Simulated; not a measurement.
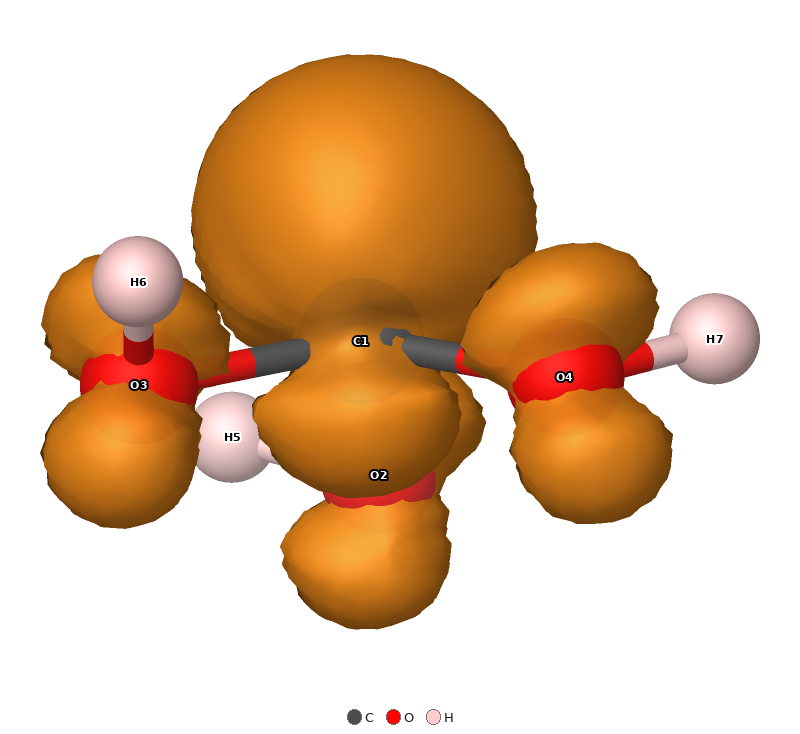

CH3O3 (SMILES O[C](O)O) (doublet). Isosurface of the spin density (α minus β) at +0.04 e/Å³ (orange), seen from one side.

Geometry: PBE0-D3(BJ)/def2-SVP.

These are results of an electronic-structure code, isolated molecule in a Gaussian basis; Kohn-Sham density functional theory, functional PBE0, not measurements.

```csv
atom,x (Å),y (Å),z (Å)
C,-0.5976,-1.3817,2.6179
O,-1.5843,-1.2620,3.5459
O,0.6102,-0.9875,3.1026
O,-0.5499,-2.6303,2.0812
H,-1.5733,-0.3523,3.8650
H,1.2524,-1.0778,2.3893
H,-1.4286,-2.8331,1.7404
```

Question: Describe the spin distribution.

Answer: The unpaired spin (1 electron) lies mostly on C1 (about 0.6), O2 (about 0.1), O3 (about 0.1) and O4 (about 0.1), in electrons by Hirshfeld's partition.

Timing: the run behind this (7 atoms in its input) took 9 s of wall time on one thread of Arm Neoverse V2. The host was shared, and the program was a development build.
